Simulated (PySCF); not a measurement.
## Geometry relaxation of HS$_{2}$F$_{2}$ (charge −1)

- system: HS$_{2}$F$_{2}$, charge −1
- method: PBE0-D3(BJ)/def2-TZVPD geometry optimisation, gas phase (PySCF 2.14.0)

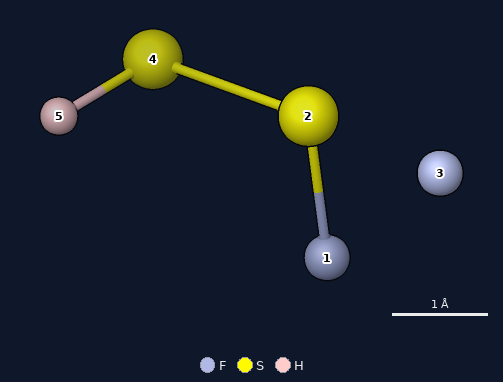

Fig. 1: The structure as given in the input (ball-and-stick view, seen at a tilt; atoms are numbered from 1 in the order of the input). Bond lengths as drawn: F–S 1.68 Å, H–S 1.33 Å and S–S 2.18 Å.

Input:
```
{"job": {"xc": "PBE0", "basis": "def2-TZVPD", "d3": "d3bj", "grid": 3, "kind": "geom", "shake": 0.01}, "charge": -1, "multiplicity": 1, "parts": [{"atoms": "0-2", "charge": 0, "multiplicity": 1}, {"atoms": "3-4", "charge": -1, "multiplicity": 1}]}
F     -1.123756    -0.481462    -0.048229
S     -0.101702     0.841531    -0.187513
F      1.233620    -0.436599     0.023851
S     -1.743906     2.263427    -0.402638
H     -2.003765     2.442320     0.887804
```

The first line tells a small driver script what to run in PySCF; the rest is the geometry in Å.

Hardware: 1 CPU thread, shared host.

Launched with:
```bash
OMP_NUM_THREADS=1 python <driver script> task.json out
```

The program's output:
```
step   0  E = -996.35735205  max force = 0.011537
step   1  E = -996.35840345  max force = 0.006277
step   2  E = -996.35800719  max force = 0.008521
step   3  E = -996.35886050  max force = 0.000934
step   4  E = -996.35886912  max force = 0.000677
step   5  E = -996.35887217  max force = 0.000399
optimisation converged
```

Trajectory as extended XYZ (Å, eV, eV/Å), 6 frames, from step=0 to step=5:
```
5
Properties=species:S:1:pos:R:3:forces:R:3 step=0 energy=-27112.26452
F    -1.1238   -0.4815   -0.0482    0.1066   0.5933  -0.0766
S    -0.1017    0.8415   -0.1875    0.0955  -0.5884   0.1281
F     1.2336   -0.4366    0.0238    0.2564  -0.1711  -0.0265
S    -1.7439    2.2634   -0.4026   -0.3031   0.0312  -0.4736
H    -2.0038    2.4423    0.8878   -0.1554   0.1350   0.4486
5
Properties=species:S:1:pos:R:3:forces:R:3 step=1 energy=-27112.29313
F    -1.1995   -0.3461    0.1542    0.0416  -0.3228   0.0303
S    -0.0594    0.7716   -0.2159    0.0607   0.1547   0.0439
F     1.1763   -0.6221   -0.0155   -0.0957   0.0024  -0.0127
S    -1.6824    2.2882   -0.4723   -0.0669   0.1478   0.0367
H    -1.9745    2.5378    0.8228    0.0603   0.0179  -0.0982
5
Properties=species:S:1:pos:R:3:forces:R:3 step=2 energy=-27112.28235
F    -1.1396   -0.4310    0.1126   -0.4382   0.2635  -0.0330
S    -0.0768    0.7837   -0.2011    0.1087  -0.3388   0.0618
F     1.1425   -0.6201    0.0001    0.3222   0.1711  -0.0530
S    -1.7181    2.2890   -0.4634    0.0020  -0.1023   0.0327
H    -1.9475    2.6077    0.8250    0.0053   0.0065  -0.0085
5
Properties=species:S:1:pos:R:3:forces:R:3 step=3 energy=-27112.30557
F    -1.1876   -0.4194    0.1005    0.0163  -0.0064   0.0088
S    -0.0815    0.7645   -0.1917   -0.0077  -0.0480  -0.0090
F     1.1824   -0.6014    0.0007   -0.0073   0.0231   0.0034
S    -1.7201    2.2719   -0.4603    0.0033   0.0332  -0.0186
H    -1.9324    2.6138    0.8240   -0.0047  -0.0019   0.0154
5
Properties=species:S:1:pos:R:3:forces:R:3 step=4 energy=-27112.30580
F    -1.1879   -0.4180    0.1063    0.0090   0.0012   0.0015
S    -0.0815    0.7633   -0.1943    0.0028  -0.0348   0.0020
F     1.1818   -0.6016   -0.0001   -0.0051   0.0143   0.0001
S    -1.7157    2.2771   -0.4626   -0.0079   0.0190  -0.0026
H    -1.9360    2.6085    0.8238    0.0013   0.0003  -0.0009
5
Properties=species:S:1:pos:R:3:forces:R:3 step=5 energy=-27112.30589
F    -1.1882   -0.4201    0.1073    0.0033   0.0062  -0.0003
S    -0.0826    0.7613   -0.1945    0.0097  -0.0205   0.0035
F     1.1821   -0.6006    0.0009   -0.0039   0.0058  -0.0004
S    -1.7151    2.2791   -0.4636   -0.0115   0.0079   0.0001
H    -1.9356    2.6097    0.8230    0.0023   0.0006  -0.0029
```

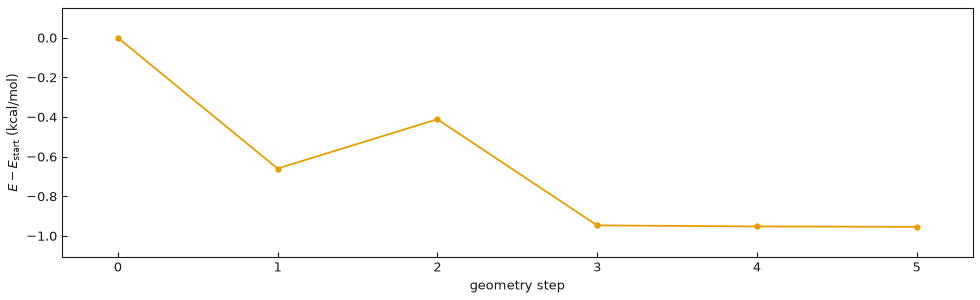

Fig. 2: Progress of the relaxation, step by step (steps are counted from 0).

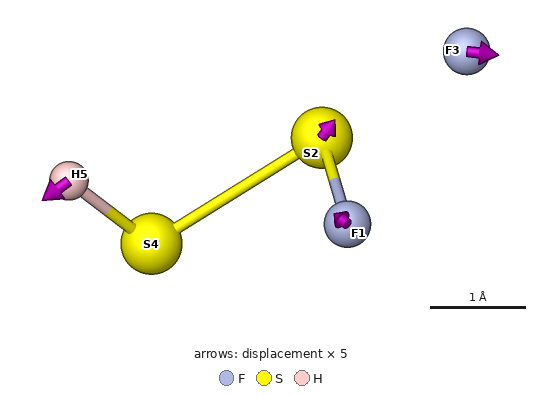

Fig. 3: The starting structure with the displacements as pink arrows, magnified 5 times (ball-and-stick view, seen at a tilt). The two geometries are laid on each other by the best rigid fit. The atom that moves furthest after the best rigid fit is H5 (0.073 Å). By element the largest moves are H 0.073 Å, F 0.070 Å, S 0.051 Å. Among the contacts that change: S2–S4 2.183 → 2.245 Å, F1–S2 1.678 → 1.646 Å, S4–H5 1.328 → 1.347 Å. Among the angles that change: F1–S2–S4 93.6° → 91.1°. After 5 geometry steps the energy has fallen by 0.95 kcal/mol. Largest force component: 0.59 eV/Å at the start, 0.021 eV/Å at the end. (Atoms are counted from 1 in the order of the input.)

Key numbers:

| quantity | value |
| --- | --- |
| outcome | converged |
| total energy | −996.358872 hartree |
| point group | C1 |
| wall time | 1.9 min |
| peak memory | 0.65 GiB |

Hardware: one thread of Arm Neoverse N1. The machine was shared with other jobs.
